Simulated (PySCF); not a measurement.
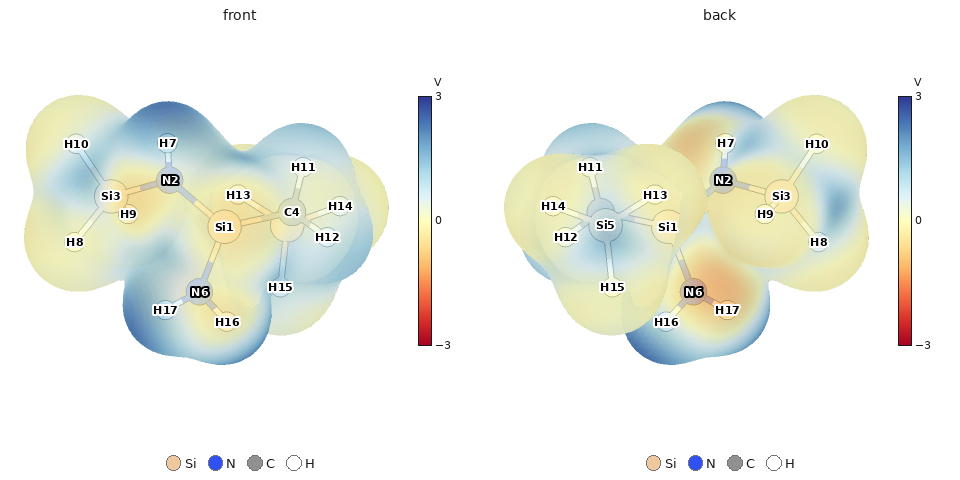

Figure. CH11N2Si3 (SMILES N[Si](C[SiH3])N[SiH3]) (doublet). The molecular electrostatic potential painted on the density surface at 0.004 e/bohr³, seen from the front and from behind; the colour scale runs from red (negative) to blue (positive).

Geometry: PBE0-D3(BJ)/def2-SVP.

Computed with PySCF 2.14.0, density-fitted response routines, UKS B3LYP, IGLO-III on C N Si, pcH-1 on H, non-relativistic, mean-field spin-orbit, GIAO.

```json
{"atom": "Si", "x (Å)": "1.4054", "y (Å)": "0.0717", "z (Å)": "0.0902"}
{"atom": "N", "x (Å)": "0.5675", "y (Å)": "1.2558", "z (Å)": "1.0627"}
{"atom": "Si", "x (Å)": "-0.7298", "y (Å)": "0.9092", "z (Å)": "2.1833"}
{"atom": "C", "x (Å)": "0.8900", "y (Å)": "0.0989", "z (Å)": "-1.7296"}
{"atom": "Si", "x (Å)": "-0.8890", "y (Å)": "-0.4416", "z (Å)": "-2.0461"}
{"atom": "N", "x (Å)": "0.8453", "y (Å)": "-1.4434", "z (Å)": "0.7410"}
{"atom": "H", "x (Å)": "0.9629", "y (Å)": "2.1896", "z (Å)": "1.1155"}
{"atom": "H", "x (Å)": "-0.3119", "y (Å)": "0.0269", "z (Å)": "3.3202"}
{"atom": "H", "x (Å)": "-1.9007", "y (Å)": "0.2708", "z (Å)": "1.5149"}
{"atom": "H", "x (Å)": "-1.1540", "y (Å)": "2.2200", "z (Å)": "2.7670"}
{"atom": "H", "x (Å)": "1.0139", "y (Å)": "1.1348", "z (Å)": "-2.0894"}
{"atom": "H", "x (Å)": "1.5758", "y (Å)": "-0.5260", "z (Å)": "-2.3270"}
{"atom": "H", "x (Å)": "-1.8379", "y (Å)": "0.3348", "z (Å)": "-1.1952"}
{"atom": "H", "x (Å)": "-1.2640", "y (Å)": "-0.2339", "z (Å)": "-3.4814"}
{"atom": "H", "x (Å)": "-1.0511", "y (Å)": "-1.8982", "z (Å)": "-1.7448"}
{"atom": "H", "x (Å)": "0.7649", "y (Å)": "-2.2597", "z (Å)": "0.1437"}
{"atom": "H", "x (Å)": "1.0953", "y (Å)": "-1.7150", "z (Å)": "1.6866"}
```

> Describe the electrostatic potential map.

The most negative region (about −1.0 V) lies over N6, the most positive (about +2.4 V) over H7, H16 and H17. N6 is a likely acceptor of a hydrogen bond.

Time and hardware: the PySCF run behind this (17 atoms in its input) took 81 s on one thread of Intel Xeon 6975P-C, with a peak memory of 1.4 GiB. The host was shared with other jobs.
